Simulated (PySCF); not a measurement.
**C7H8O (SMILES O=CC#CC1CCC1): density, localisation and related maps**

Input file:

```
{"job": {"kind": "nmr", "xc": "PBE0", "basis": "pcSseg-1"}, "charge": 0, "multiplicity": 1}
O      4.265394    -0.248494     0.163472
C      3.520973    -0.531928    -0.739140
C      2.102719    -0.413209    -0.713940
C      0.900176    -0.311127    -0.694624
C     -0.526395    -0.173671    -0.627746
C     -1.047628     1.205886    -0.157398
C     -1.940197     0.505604     0.876490
C     -1.205995    -0.814791     0.606244
H      3.899490    -0.925229    -1.705830
H     -0.979272    -0.493856    -1.568752
H     -1.557139     1.792173    -0.918607
H     -0.263449     1.810181     0.293366
H     -1.870577     0.883778     1.893450
H     -2.987281     0.476147     0.582322
H     -0.489048    -1.072345     1.382674
H     -1.829368    -1.680175     0.393751
```

Run with:

```sh
OMP_NUM_THREADS=1 python probes_run.py task.json out
```

Geometry: GFN2-xTB.

Method: PySCF, PBE0/pcSseg-1, SCF density, gas phase, non-relativistic.

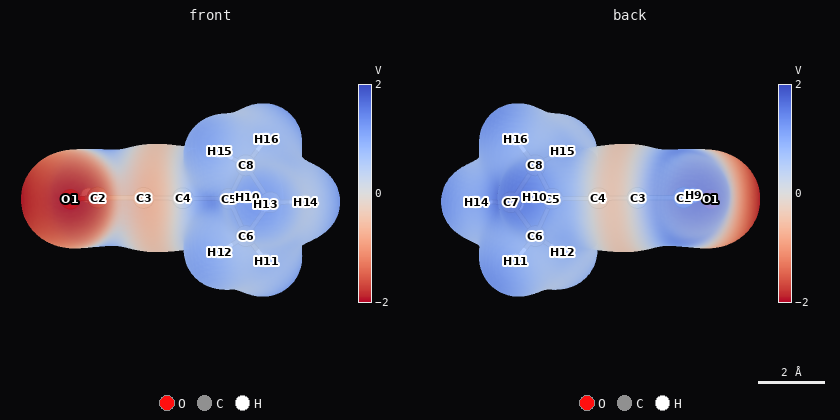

Figure 1. The electrostatic potential painted on the density surface at 0.004 e/bohr³, seen from the front and from behind; red is negative and blue positive.

Where is the surface potential most negative and most positive?

The most negative region (about −1.9 V) lies over O1, the most positive (about +1.5 V) over the C and H atoms. O1 is a likely acceptor of a hydrogen bond.

What dipole moment does the calculation give?

Its dipole moment is 4.11 D.

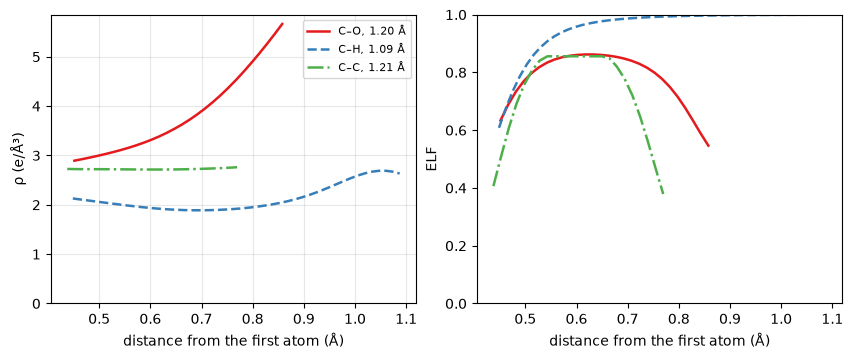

Figure 2. Electron density and ELF along straight lines between neighbouring atoms. The curves leave out the atomic cores.

What can be read from the curves?

C–O (1.20 Å): ρ is about 3.3 e/Å³ halfway; the ELF peaks at about 0.85 between the atoms (a short, multiple covalent bond).
C–H (1.09 Å): ρ at the midpoint is about 2 e/Å³; the ELF climbs to about 1 towards the hydrogen, as it does in any bond to H: a covalent bond by its length.
C–C (1.21 Å): the density is about 2.7 e/Å³ at the midpoint; the ELF peaks at about 0.85 between the atoms: a multiple bond.

Time and hardware: a run of the PBE0/pcSseg-1 NMR shielding calculation behind this (16 atoms in its input) took 30 s of wall time on one thread of Arm Neoverse V1, with a peak memory of 0.79 GiB. The host was shared with other jobs, which can slow a run.
